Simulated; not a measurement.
**IBr (iodine monobromide): HF/def2-TZVP (core potential)**

Aim: the electronic atomisation energy of IBr (iodine monobromide) at HF/def2-TZVP (core potential), from 3 runs. 

The results are computed with an electronic-structure code.

33 further runs of the same task are left out: 1 that didn't finish, 32 set aside as unsound or not needed.

### 1 Starting point

The species is IBr (2 atoms), meant as a singlet with charge 0. SMILES: `BrI`. Geometry: relaxed at PBE0-D4/def2-TZVP.

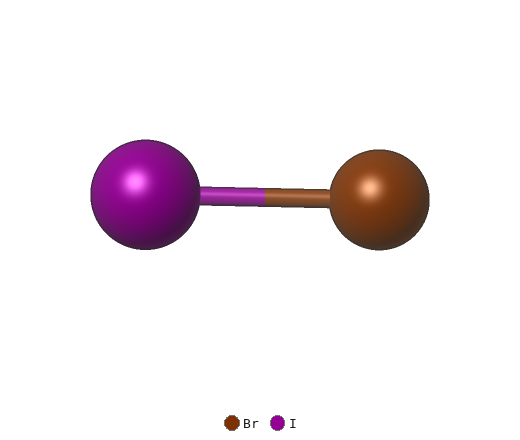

The structure, seen from a chosen angle (bromine brown, iodine purple).

### 2 A single-point energy at HF/def2-TZVP (core potential)

File molecule.yaml:

```yaml
crystal:
  periodic: [false, false, false]
  atoms:
    - {symbol: Br, position_ang: [0.000000, -0.000000, -0.002890]}
    - {symbol: I, position_ang: [-0.000000, 0.000000, 2.460860]}
basis:
  gaussian:
    orbitals: def2-TZVP
hamiltonian:
  xc: hf
accuracy: high
output:
  orbitals: {seedname: orbitals}
```

Started as:

```console
$ dft run molecule.yaml --threads 1 --pin off --max-ram 3480MiB --events-out events.jsonl --progress --plain --runs-dir runs
```

Log:

```text
Warning: RAYON_NUM_THREADS=1 ignored (pool sized by the plan → 1); use --threads N
Functional definition: HF
  name "HF"
  exchange = exact_x
  correlation = 0
1448 factors; integrals over basis functions are off by at most 4.4e-9 eV
mean field evaluation 1: about -78071.1856 eV, gradient 1.1e1 eV
mean field evaluation 2: about -78071.3275 eV, gradient 1.2e1 eV
mean field evaluation 4: about -78071.6917 eV, gradient 1.3e0 eV
mean field evaluation 8: about -78071.7014 eV, gradient 7.4e-5 eV
mean field evaluation 16: about -78071.7014 eV, gradient 1.9e-8 eV
mean field -78071.70140331 eV, -2869.0821076717 hartree, gradient 1.9e-8 eV, S^2 0.000000; 0 other end points of the search recorded, 0 dependent functions left out
reference -78071.70140331 eV, -2869.0821076717 hartree; 30, 30 occupied and 68, 68 virtual orbitals, 1448 factors
Total energy: -78071.70140331 eV, -2869.0821076717 hartree
```

Wall time 3.6 s (1 thread of Arm Neoverse V1, shared host); peak memory 0.24 GiB.

### 3 The Br atom at the same level

File in.yaml:

```yaml
crystal:
  periodic: [false, false, false]
  atoms:
    - symbol: Br
      position_ang: [0.000000, 0.000000, 0.000000]
basis:
  gaussian: {orbitals: def2-TZVP}
magnetization: {spin_polarized: true, initial_magnetization: 1}
hamiltonian: {xc: hf}
accuracy: high
```

Run the same way, it converges to -2572.39810 Eh (log not shown).

### 4 The I atom, same level

File input.yaml:

```yaml
crystal:
  periodic: [false, false, false]
  atoms:
    - symbol: I
      position_ang: [0.000000, 0.000000, 0.000000]
basis:
  gaussian:
    orbitals: def2-TZVP
magnetization:
  spin_polarized: true
  initial_magnetization: 1
hamiltonian:
  xc: hf
accuracy: high
```

Run the same way, it converges to -296.65857 Eh (log not shown).

### 5 Results

Level: HF/def2-TZVP (core potential).

| quantity | value |
| --- | --- |
| molecule: total energy | -2869.08211 Eh |
| molecule: HOMO energy | -10.27 eV |
| molecule: LUMO energy | -0.17 eV |
| molecule: HOMO–LUMO gap | 10.11 eV |
| Br atom: total energy | -2572.39810 Eh |
| Br atom: ⟨S²⟩ | 0.759 |
| I atom: total energy | -296.65857 Eh |
| I atom: ⟨S²⟩ | 0.760 |
| electronic atomisation energy | 0.692 eV |

In words: Taking the molecule apart into free atoms costs 0.69 eV (66.8 kJ/mol), before zero-point energy and without spin-orbit coupling. Hartree–Fock lacks the correlation of the bonding pairs, which as a rule makes this value much too low; in minimal bases other errors can mask that.
